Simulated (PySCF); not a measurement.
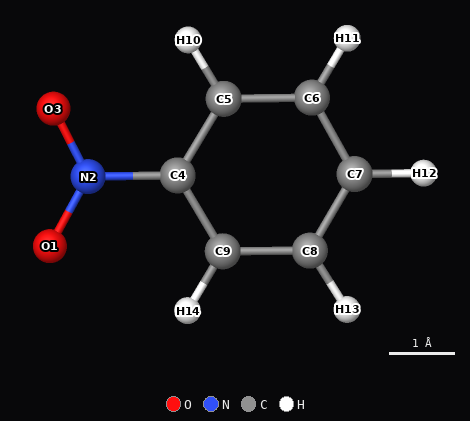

Figure 1. The starting structure (ball-and-stick view, seen at a tilt; atoms are numbered from 1 in the order of the input). Bond lengths as drawn: C–C 1.36 to 1.40 Å, C–H 1.08 to 1.10 Å, C–N 1.40 Å and N–O 1.21 to 1.24 Å.

Geometry relaxation of C6H5NO2

- system: C6H5NO2 (nitrobenzene), SMILES O=[N+]([O-])c1ccccc1
- method: PBE0-D3(BJ)/def2-SVP geometry optimisation, gas phase (PySCF 2.14.0)

### Input
```
{"job": {"xc": "PBE0", "basis": "def2-SVP", "d3": "d3bj", "grid": 1, "shake": 0.01, "kind": "geom"}, "charge": 0, "multiplicity": 1}
O      2.850870    -1.102740    -0.448250
N      2.292510    -0.032680    -0.160790
O      2.869140     1.005570     0.050160
C      0.892570    -0.009000    -0.063840
C      0.212070     1.167180     0.262120
C     -1.167970     1.189730     0.361730
C     -1.875190     0.021550     0.127340
C     -1.216920    -1.149710    -0.208750
C      0.144320    -1.174070    -0.280390
H      0.799580     2.058910     0.461830
H     -1.688070     2.094820     0.629420
H     -2.956090     0.037870     0.206920
H     -1.828430    -2.044250    -0.395980
H      0.664460    -2.078250    -0.549280
```

The first line tells a small driver script what to run in PySCF; the rest is the geometry in Å.

Run as:
```bash
OMP_NUM_THREADS=1 python <driver script> task.json out
```

### Output
```
step   0  E = -435.95353934  max force = 0.054061
step   1  E = -435.95851442  max force = 0.012061
step   2  E = -435.95813651  max force = 0.019937
step   3  E = -435.95928502  max force = 0.005972
step   4  E = -435.95884940  max force = 0.010476
step   5  E = -435.95922496  max force = 0.004043
step   6  E = -435.95933323  max force = 0.001481
step   7  E = -435.95937572  max force = 0.000581
step   8  E = -435.95939688  max force = 0.001107
step   9  E = -435.95943444  max force = 0.000968
step  10  E = -435.95946872  max force = 0.000626
step  11  E = -435.95950144  max force = 0.000616
step  12  E = -435.95952297  max force = 0.000556
step  13  E = -435.95950070  max force = 0.001075
step  14  E = -435.95951858  max force = 0.000764
step  15  E = -435.95952734  max force = 0.000252
optimisation converged
```

### Trajectory as extended XYZ (Å, eV, eV/Å), 16 frames, from step=0 to step=15
```
14
Properties=species:S:1:pos:R:3:forces:R:3 step=0 energy=-11862.90005
O     2.8509   -1.1027   -0.4482   -0.8652   1.4344   0.3832
N     2.2925   -0.0327   -0.1608    2.1770  -1.4639  -0.4270
O     2.8691    1.0056    0.0502    0.5090   0.3250   0.0197
C     0.8926   -0.0090   -0.0638   -2.7799  -0.3586   0.1748
C     0.2121    1.1672    0.2621    0.7863   0.3612   0.1198
C    -1.1680    1.1897    0.3617    0.2417  -0.4627  -0.0739
C    -1.8752    0.0215    0.1273   -0.3781   0.3251   0.0277
C    -1.2169   -1.1497   -0.2087   -1.3200  -0.3968   0.1097
C     0.1443   -1.1741   -0.2804    1.3425   0.0049  -0.3513
H     0.7996    2.0589    0.4618    0.0971   0.1547  -0.0369
H    -1.6881    2.0948    0.6294   -0.1655   0.4728   0.1130
H    -2.9561    0.0379    0.2069   -0.3345  -0.0667  -0.0086
H    -1.8284   -2.0442   -0.3960    0.3603   0.0796   0.0144
H     0.6645   -2.0783   -0.5493    0.3293  -0.4089  -0.0645
14
Properties=species:S:1:pos:R:3:forces:R:3 step=1 energy=-11863.03543
O     2.7837   -0.9581   -0.8393    0.2168  -0.3696   0.0901
N     2.3178   -0.0296   -0.2260   -0.6202   0.2685  -0.4366
O     2.9349    0.9271    0.1725    0.1430   0.1441   0.2909
C     0.8457   -0.0200   -0.0455    0.4776   0.0159   0.0787
C     0.2298    1.1627    0.3425   -0.0973  -0.0088  -0.0649
C    -1.1588    1.1777    0.4341   -0.0194   0.1195   0.0857
C    -1.8931    0.0231    0.1676   -0.0880   0.0024  -0.0046
C    -1.2473   -1.1558   -0.1994    0.1360  -0.0373   0.0361
C     0.1412   -1.1840   -0.3108   -0.2043  -0.0976  -0.0469
H     0.8370    2.0444    0.5393    0.0457   0.0356   0.0217
H    -1.6737    2.0998    0.7166    0.0284  -0.0336  -0.0015
H    -2.9824    0.0426    0.2457   -0.0089   0.0073  -0.0021
H    -1.8234   -2.0593   -0.4010   -0.0386  -0.0457  -0.0121
H     0.6802   -2.0834   -0.6060    0.0292  -0.0008  -0.0343
14
Properties=species:S:1:pos:R:3:forces:R:3 step=2 energy=-11863.02514
O     2.8220   -1.0008   -0.7238   -0.0670   0.1107  -0.3836
N     2.3135   -0.0087   -0.2528   -0.0836  -0.6158   1.0252
O     2.9211    0.9187    0.2295   -0.0019   0.3406  -0.3198
C     0.8446   -0.0085   -0.0943    0.1750   0.1593  -0.3085
C     0.2221    1.1703    0.2998   -0.0268   0.0754   0.0294
C    -1.1632    1.1819    0.4362    0.0454  -0.0834  -0.0104
C    -1.8940    0.0192    0.1855   -0.0075   0.0104   0.0039
C    -1.2456   -1.1542   -0.2032    0.0095  -0.0385   0.0028
C     0.1389   -1.1773   -0.3541   -0.0708   0.0442  -0.0285
H     0.8323    2.0526    0.4938    0.0089  -0.0002  -0.0047
H    -1.6730    2.0986    0.7404    0.0095  -0.0057  -0.0040
H    -2.9810    0.0283    0.2940    0.0016  -0.0106   0.0009
H    -1.8232   -2.0614   -0.3934   -0.0029   0.0050  -0.0004
H     0.6772   -2.0718   -0.6675    0.0104   0.0087  -0.0023
14
Properties=species:S:1:pos:R:3:forces:R:3 step=3 energy=-11863.05639
O     2.8142   -0.9988   -0.7367    0.0876   0.1240   0.0761
N     2.3164   -0.0234   -0.2198   -0.3071  -0.0467   0.0132
O     2.9134    0.9430    0.1973    0.1385  -0.0684  -0.0693
C     0.8481   -0.0104   -0.0826    0.1009  -0.0021  -0.0558
C     0.2261    1.1708    0.3059   -0.0308  -0.0098   0.0645
C    -1.1599    1.1774    0.4348   -0.0099  -0.0064  -0.0157
C    -1.8947    0.0177    0.1810    0.0276   0.0017   0.0033
C    -1.2473   -1.1567   -0.2067    0.0183   0.0198  -0.0152
C     0.1377   -1.1755   -0.3499   -0.0262  -0.0207   0.0038
H     0.8358    2.0525    0.5060   -0.0135  -0.0118  -0.0059
H    -1.6701    2.0940    0.7376   -0.0050   0.0073  -0.0041
H    -2.9820    0.0296    0.2858    0.0039  -0.0013   0.0058
H    -1.8242   -2.0637   -0.4014    0.0075   0.0125  -0.0046
H     0.6780   -2.0696   -0.6613    0.0082   0.0019   0.0041
14
Properties=species:S:1:pos:R:3:forces:R:3 step=4 energy=-11863.04454
O     2.8341   -0.9910   -0.7196   -0.4069  -0.4025  -0.0292
N     2.3126   -0.0249   -0.2112    0.5387   0.1256  -0.2596
O     2.9381    0.9399    0.1660   -0.3774   0.3443   0.2580
C     0.8462   -0.0080   -0.0778    0.1189  -0.0508   0.0287
C     0.2175    1.1692    0.3144    0.0825   0.0398   0.0388
C    -1.1687    1.1767    0.4369    0.0184  -0.0358  -0.0128
C    -1.8981    0.0156    0.1775   -0.0056   0.0046  -0.0024
C    -1.2464   -1.1554   -0.2120   -0.0003  -0.0135  -0.0084
C     0.1386   -1.1741   -0.3485    0.0024  -0.0113  -0.0113
H     0.8242    2.0515    0.5179    0.0162   0.0078   0.0007
H    -1.6814    2.0925    0.7385    0.0051  -0.0023   0.0006
H    -2.9857    0.0238    0.2794   -0.0014  -0.0050  -0.0011
H    -1.8214   -2.0619   -0.4125   -0.0001  -0.0005  -0.0033
H     0.6819   -2.0668   -0.6589    0.0097  -0.0004   0.0014
14
Properties=species:S:1:pos:R:3:forces:R:3 step=5 energy=-11863.05476
O     2.8241   -0.9933   -0.7332   -0.2035  -0.1833  -0.0241
N     2.3136   -0.0247   -0.2180    0.2079   0.0263  -0.0605
O     2.9302    0.9341    0.1879   -0.1811   0.1889   0.0973
C     0.8468   -0.0087   -0.0810    0.1087  -0.0127  -0.0381
C     0.2215    1.1711    0.3081    0.0388   0.0048   0.0598
C    -1.1644    1.1776    0.4355    0.0027  -0.0095  -0.0157
C    -1.8965    0.0172    0.1802    0.0052  -0.0003   0.0035
C    -1.2472   -1.1558   -0.2075    0.0068   0.0033  -0.0167
C     0.1375   -1.1742   -0.3492   -0.0055  -0.0220  -0.0003
H     0.8296    2.0531    0.5091    0.0057   0.0022  -0.0021
H    -1.6757    2.0938    0.7381    0.0010   0.0019  -0.0047
H    -2.9839    0.0274    0.2839    0.0010  -0.0036   0.0047
H    -1.8231   -2.0628   -0.4034    0.0021   0.0036  -0.0061
H     0.6790   -2.0677   -0.6604    0.0102   0.0002   0.0029
14
Properties=species:S:1:pos:R:3:forces:R:3 step=6 energy=-11863.05771
O     2.8179   -0.9956   -0.7330   -0.0660  -0.0690   0.0152
N     2.3131   -0.0238   -0.2177    0.0384   0.0218  -0.0400
O     2.9224    0.9391    0.1903   -0.0619   0.0667   0.0284
C     0.8474   -0.0093   -0.0813    0.0761  -0.0022  -0.0317
C     0.2229    1.1708    0.3080    0.0159  -0.0009   0.0578
C    -1.1629    1.1776    0.4354    0.0012  -0.0085  -0.0148
C    -1.8949    0.0171    0.1800   -0.0008   0.0001   0.0038
C    -1.2460   -1.1561   -0.2079    0.0034   0.0011  -0.0163
C     0.1386   -1.1751   -0.3496   -0.0139  -0.0112   0.0025
H     0.8314    2.0526    0.5089    0.0020  -0.0003  -0.0029
H    -1.6742    2.0938    0.7379   -0.0004   0.0010  -0.0047
H    -2.9823    0.0274    0.2837   -0.0001  -0.0039   0.0044
H    -1.8222   -2.0628   -0.4037    0.0000   0.0026  -0.0059
H     0.6802   -2.0686   -0.6607    0.0061   0.0027   0.0042
14
Properties=species:S:1:pos:R:3:forces:R:3 step=7 energy=-11863.05886
O     2.8171   -0.9980   -0.7203    0.0045  -0.0137   0.0154
N     2.3122   -0.0199   -0.2169   -0.0129   0.0011  -0.0001
O     2.9159    0.9498    0.1841    0.0002   0.0124  -0.0150
C     0.8483   -0.0082   -0.0811    0.0204   0.0052  -0.0128
C     0.2234    1.1707    0.3111   -0.0152  -0.0249   0.0299
C    -1.1627    1.1745    0.4355   -0.0137   0.0212   0.0043
C    -1.8947    0.0145    0.1780    0.0110  -0.0012  -0.0022
C    -1.2448   -1.1576   -0.2114    0.0058   0.0089  -0.0038
C     0.1400   -1.1746   -0.3500   -0.0008  -0.0097  -0.0137
H     0.8309    2.0529    0.5131   -0.0039  -0.0009  -0.0023
H    -1.6752    2.0900    0.7380   -0.0035   0.0015  -0.0001
H    -2.9821    0.0242    0.2813    0.0015   0.0000   0.0017
H    -1.8202   -2.0643   -0.4099    0.0026   0.0002  -0.0040
H     0.6834   -2.0668   -0.6612    0.0040  -0.0001   0.0028
14
Properties=species:S:1:pos:R:3:forces:R:3 step=8 energy=-11863.05944
O     2.8189   -1.0008   -0.7036    0.0373   0.0210   0.0209
N     2.3120   -0.0160   -0.2152   -0.0303   0.0212   0.0137
O     2.9106    0.9627    0.1718    0.0339  -0.0239  -0.0340
C     0.8493   -0.0075   -0.0805   -0.0478  -0.0101   0.0040
C     0.2190    1.1679    0.3149    0.0315   0.0423   0.0244
C    -1.1671    1.1745    0.4381    0.0321  -0.0569  -0.0160
C    -1.8935    0.0123    0.1757   -0.0277   0.0034   0.0011
C    -1.2403   -1.1576   -0.2156   -0.0111  -0.0192  -0.0029
C     0.1445   -1.1756   -0.3519   -0.0155   0.0313  -0.0102
H     0.8254    2.0503    0.5187    0.0043   0.0047  -0.0003
H    -1.6812    2.0890    0.7415    0.0042  -0.0065   0.0005
H    -2.9811    0.0183    0.2772   -0.0035  -0.0070  -0.0026
H    -1.8148   -2.0640   -0.4177   -0.0032  -0.0010  -0.0015
H     0.6899   -2.0666   -0.6632   -0.0044   0.0006   0.0028
14
Properties=species:S:1:pos:R:3:forces:R:3 step=9 energy=-11863.06046
O     2.8226   -1.0016   -0.6864    0.0246   0.0200   0.0154
N     2.3118   -0.0109   -0.2138    0.0064   0.0040   0.0084
O     2.9083    0.9754    0.1573    0.0162  -0.0220  -0.0316
C     0.8494   -0.0052   -0.0794   -0.0498  -0.0019   0.0144
C     0.2182    1.1688    0.3190    0.0056  -0.0022   0.0035
C    -1.1681    1.1693    0.4397    0.0032  -0.0056   0.0023
C    -1.8945    0.0079    0.1736   -0.0031  -0.0011  -0.0005
C    -1.2394   -1.1601   -0.2199   -0.0050  -0.0030   0.0033
C     0.1456   -1.1737   -0.3532    0.0064   0.0153  -0.0184
H     0.8224    2.0523    0.5248   -0.0016   0.0009   0.0002
H    -1.6842    2.0820    0.7448   -0.0009  -0.0023   0.0039
H    -2.9823    0.0128    0.2740   -0.0008  -0.0012  -0.0019
H    -1.8118   -2.0671   -0.4254    0.0009  -0.0009  -0.0006
H     0.6934   -2.0630   -0.6650   -0.0022   0.0000   0.0016
14
Properties=species:S:1:pos:R:3:forces:R:3 step=10 energy=-11863.06139
O     2.8282   -1.0018   -0.6656    0.0009   0.0066   0.0103
N     2.3121   -0.0040   -0.2142    0.0322  -0.0025  -0.0038
O     2.9053    0.9931    0.1325   -0.0050  -0.0081  -0.0194
C     0.8493   -0.0026   -0.0780   -0.0320   0.0018   0.0137
C     0.2155    1.1687    0.3241   -0.0046  -0.0165  -0.0018
C    -1.1709    1.1637    0.4443   -0.0085   0.0149   0.0077
C    -1.8952    0.0021    0.1728    0.0068  -0.0029   0.0009
C    -1.2371   -1.1628   -0.2242   -0.0011   0.0052   0.0045
C     0.1482   -1.1717   -0.3555    0.0133   0.0027  -0.0176
H     0.8169    2.0536    0.5323   -0.0030  -0.0004   0.0001
H    -1.6897    2.0736    0.7531   -0.0020  -0.0005   0.0045
H    -2.9831    0.0046    0.2717    0.0009   0.0012   0.0004
H    -1.8067   -2.0706   -0.4343    0.0020  -0.0005   0.0003
H     0.6987   -2.0588   -0.6688    0.0001  -0.0010   0.0002
14
Properties=species:S:1:pos:R:3:forces:R:3 step=11 energy=-11863.06228
O     2.8336   -1.0032   -0.6407   -0.0097  -0.0052   0.0057
N     2.3123    0.0049   -0.2191    0.0317  -0.0022  -0.0094
O     2.9011    1.0160    0.0922   -0.0177   0.0037  -0.0087
C     0.8492    0.0012   -0.0775   -0.0126   0.0000   0.0057
C     0.2115    1.1683    0.3305   -0.0011  -0.0177  -0.0024
C    -1.1747    1.1569    0.4531   -0.0109   0.0203   0.0082
C    -1.8955   -0.0053    0.1752    0.0118  -0.0030   0.0020
C    -1.2333   -1.1659   -0.2280   -0.0007   0.0047   0.0032
C     0.1520   -1.1692   -0.3592    0.0090  -0.0036  -0.0118
H     0.8095    2.0549    0.5411   -0.0017   0.0003  -0.0007
H    -1.6966    2.0630    0.7679   -0.0010   0.0012   0.0041
H    -2.9835   -0.0070    0.2737    0.0017   0.0020   0.0033
H    -1.7997   -2.0744   -0.4434    0.0012  -0.0002   0.0015
H     0.7056   -2.0532   -0.6756    0.0002  -0.0003  -0.0006
14
Properties=species:S:1:pos:R:3:forces:R:3 step=12 energy=-11863.06287
O     2.8415   -1.0046   -0.6093   -0.0247  -0.0195   0.0041
N     2.3111    0.0158   -0.2308    0.0231  -0.0123  -0.0199
O     2.8910    1.0459    0.0294   -0.0159   0.0131   0.0059
C     0.8478    0.0035   -0.0804    0.0286   0.0148  -0.0031
C     0.2088    1.1666    0.3368   -0.0143  -0.0099   0.0037
C    -1.1767    1.1499    0.4678    0.0012   0.0010  -0.0010
C    -1.8937   -0.0133    0.1841   -0.0137  -0.0005   0.0049
C    -1.2305   -1.1694   -0.2301    0.0067   0.0116   0.0024
C     0.1543   -1.1680   -0.3660    0.0082   0.0006  -0.0014
H     0.8048    2.0543    0.5485    0.0003  -0.0023  -0.0039
H    -1.7004    2.0514    0.7927    0.0000   0.0002   0.0011
H    -2.9813   -0.0190    0.2863   -0.0006   0.0014   0.0059
H    -1.7951   -2.0778   -0.4504   -0.0012   0.0029   0.0032
H     0.7101   -2.0484   -0.6883    0.0022  -0.0010  -0.0019
14
Properties=species:S:1:pos:R:3:forces:R:3 step=13 energy=-11863.06226
O     2.8410   -1.0194   -0.5788   -0.0036   0.0024  -0.0006
N     2.3120    0.0181   -0.2481   -0.0216   0.0116   0.0073
O     2.8909    1.0608   -0.0417   -0.0162   0.0123   0.0139
C     0.8492    0.0099   -0.0863   -0.0024  -0.0298  -0.0252
C     0.2064    1.1673    0.3408    0.0341   0.0038   0.0033
C    -1.1780    1.1437    0.4838   -0.0146   0.0254   0.0064
C    -1.8955   -0.0188    0.1984    0.0553   0.0005  -0.0048
C    -1.2280   -1.1674   -0.2290   -0.0193  -0.0235  -0.0077
C     0.1561   -1.1610   -0.3736   -0.0172  -0.0136   0.0062
H     0.7993    2.0573    0.5520    0.0017   0.0065  -0.0025
H    -1.7019    2.0409    0.8202    0.0054   0.0078  -0.0006
H    -2.9824   -0.0296    0.3087    0.0063   0.0022   0.0052
H    -1.7899   -2.0766   -0.4528   -0.0017  -0.0029   0.0006
H     0.7124   -2.0383   -0.7035   -0.0064  -0.0026  -0.0015
14
Properties=species:S:1:pos:R:3:forces:R:3 step=14 energy=-11863.06275
O     2.8386   -1.0159   -0.5977   -0.0050  -0.0018   0.0006
N     2.3120    0.0144   -0.2412   -0.0119   0.0082   0.0033
O     2.8938    1.0493   -0.0059   -0.0126   0.0094   0.0041
C     0.8491    0.0072   -0.0843   -0.0006  -0.0201  -0.0178
C     0.2080    1.1675    0.3377    0.0230   0.0013   0.0047
C    -1.1769    1.1477    0.4759   -0.0105   0.0193   0.0052
C    -1.8953   -0.0148    0.1930    0.0393   0.0003  -0.0021
C    -1.2297   -1.1670   -0.2281   -0.0132  -0.0155  -0.0046
C     0.1547   -1.1635   -0.3697   -0.0125  -0.0099   0.0026
H     0.8026    2.0564    0.5484    0.0012   0.0043  -0.0022
H    -1.7000    2.0474    0.8067    0.0040   0.0057   0.0006
H    -2.9824   -0.0230    0.3005    0.0046   0.0018   0.0052
H    -1.7931   -2.0759   -0.4491   -0.0013  -0.0018   0.0012
H     0.7100   -2.0427   -0.6961   -0.0044  -0.0014  -0.0009
14
Properties=species:S:1:pos:R:3:forces:R:3 step=15 energy=-11863.06299
O     2.8369   -1.0217   -0.5961   -0.0024  -0.0052  -0.0047
N     2.3104    0.0108   -0.2464   -0.0112   0.0007   0.0044
O     2.8921    1.0471   -0.0166   -0.0023   0.0065   0.0003
C     0.8478    0.0048   -0.0888    0.0072  -0.0056  -0.0130
C     0.2116    1.1670    0.3351    0.0093   0.0042   0.0063
C    -1.1726    1.1507    0.4793    0.0033  -0.0036  -0.0024
C    -1.8928   -0.0115    0.1993   -0.0035   0.0014   0.0010
C    -1.2331   -1.1657   -0.2255    0.0027   0.0051   0.0002
C     0.1507   -1.1648   -0.3727   -0.0042  -0.0093   0.0048
H     0.8092    2.0546    0.5431    0.0028   0.0006  -0.0019
H    -1.6929    2.0513    0.8124    0.0024   0.0019  -0.0009
H    -2.9793   -0.0177    0.3125   -0.0002   0.0016   0.0038
H    -1.7998   -2.0731   -0.4442   -0.0017   0.0018   0.0016
H     0.7033   -2.0450   -0.7011   -0.0022   0.0000   0.0004
```

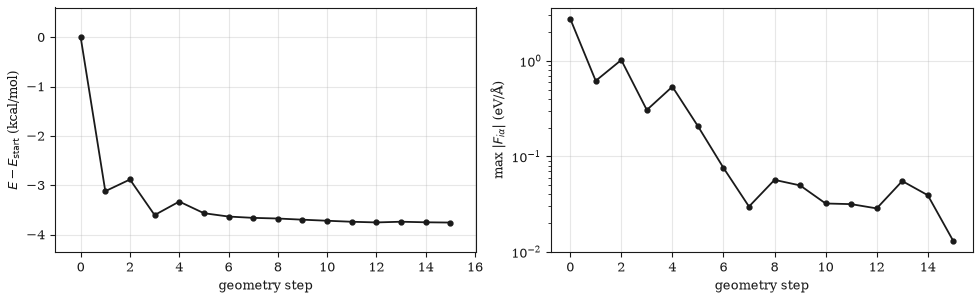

Figure 2. Progress of the relaxation, step by step (steps are counted from 0).

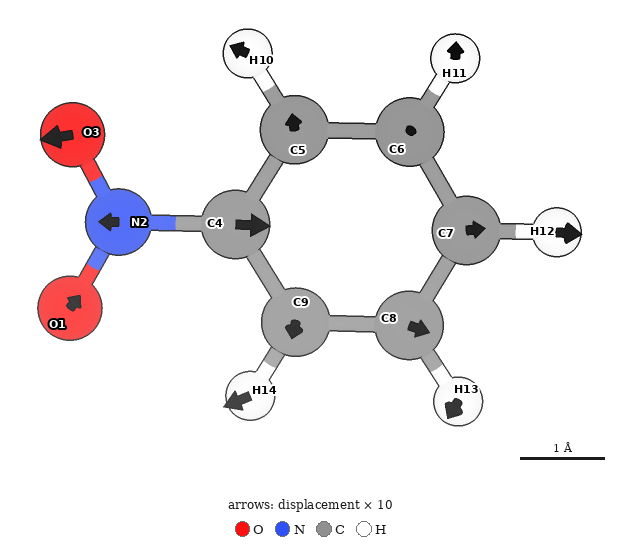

Figure 3. The starting structure with the displacements as black arrows, magnified 10 times (ball-and-stick view, seen at a tilt). The two geometries are laid on each other by the best rigid fit. C4 moves most after the best rigid fit: 0.043 Å. Largest moves by element: C 0.043 Å, O 0.041 Å, H 0.036 Å, N 0.025 Å. Among the contacts that change: N2–C4 1.403 → 1.471 Å, O1–N2 1.241 → 1.211 Å, C8–C9 1.363 → 1.392 Å, C6–H11 1.078 → 1.092 Å. Among the angles that change: C5–C4–C9 118.4° → 122.4°, C4–C5–C6 121.1° → 118.5°, C7–C8–H13 117.7° → 120.2°. After 15 geometry steps the energy has fallen by 3.76 kcal/mol. Largest force component: 2.8 eV/Å at the start, 0.013 eV/Å at the end. (Atoms are counted from 1 in the order of the input.)

### Summary

| quantity | value |
| --- | --- |
| outcome | converged |
| total energy | −435.959527 hartree |
| dipole moment | 4.40 D |
| point group | C2v |
| hardware | 1 CPU thread, shared host |
| wall time | 2.8 min |
| peak memory | 0.6 GiB |

Hardware: one thread of Arm Neoverse V1. The machine was shared with other jobs.
